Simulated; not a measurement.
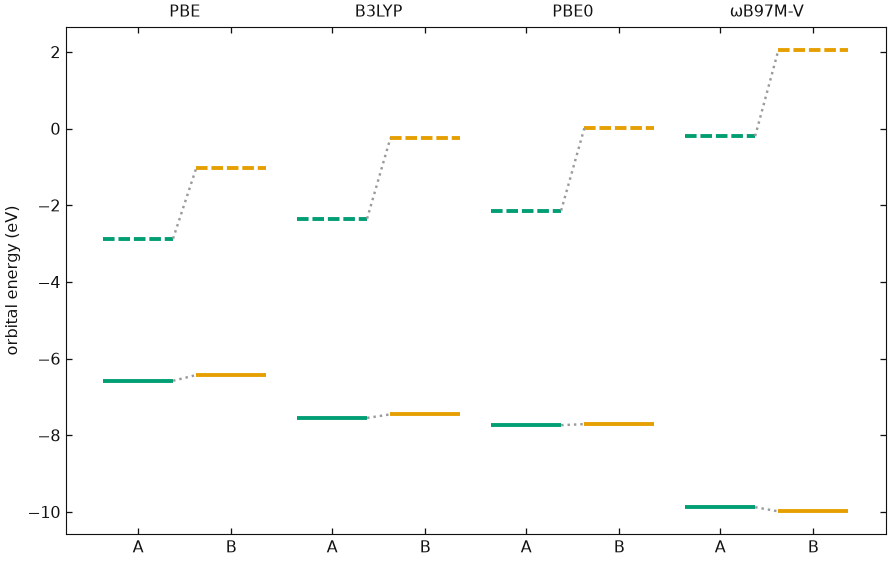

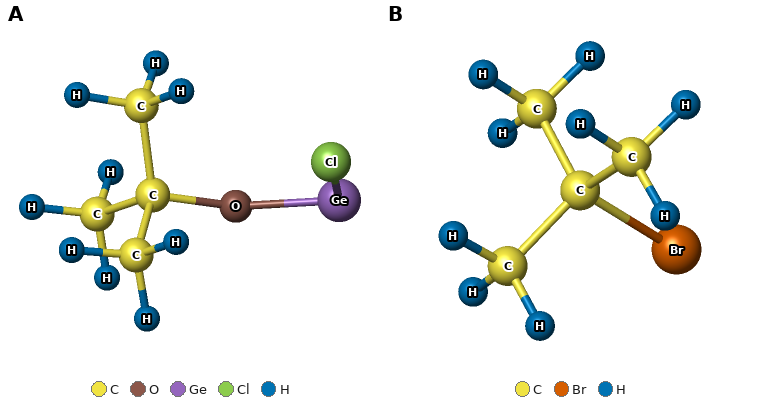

One change: A, C₄H₉ClGeO (SMILES CC(C)(C)[O][Ge][Cl]), becomes B, C₄H₉Br (SMILES CC(C)(C)Br). GeOCl (bound through O) on C is replaced by Br. HOMO (solid) and LUMO (dashed) computed in def2-TZVPP at PBE0-D4/def2-TZVP geometries, both minima by their frequencies, gas phase. Empty levels above zero depend strongly on the basis.

> What does the change do to HOMO and LUMO?

PBE: the HOMO rises by 0.15 eV, the LUMO rises by 1.85 eV, and the separation goes from 3.71 to 5.41 eV. B3LYP: the HOMO rises by 0.09 eV, the LUMO rises by 2.10 eV, and the separation goes from 5.20 to 7.21 eV. PBE0: the HOMO rises by 0.03 eV, the LUMO rises by 2.16 eV, and the separation goes from 5.60 to 7.73 eV. ωB97M-V: the HOMO falls by 0.11 eV, the LUMO rises by 2.25 eV, and the separation goes from 9.68 to 12.04 eV.

> Do the functionals agree on the effect?

Not on every direction; the HOMO shift lies between −0.11 and 0.15 eV and the LUMO shift between 1.85 and 2.25 eV, while the separations themselves differ by up to 6.6 eV between functionals.

Known limits of this run: one conformer of each flexible molecule.
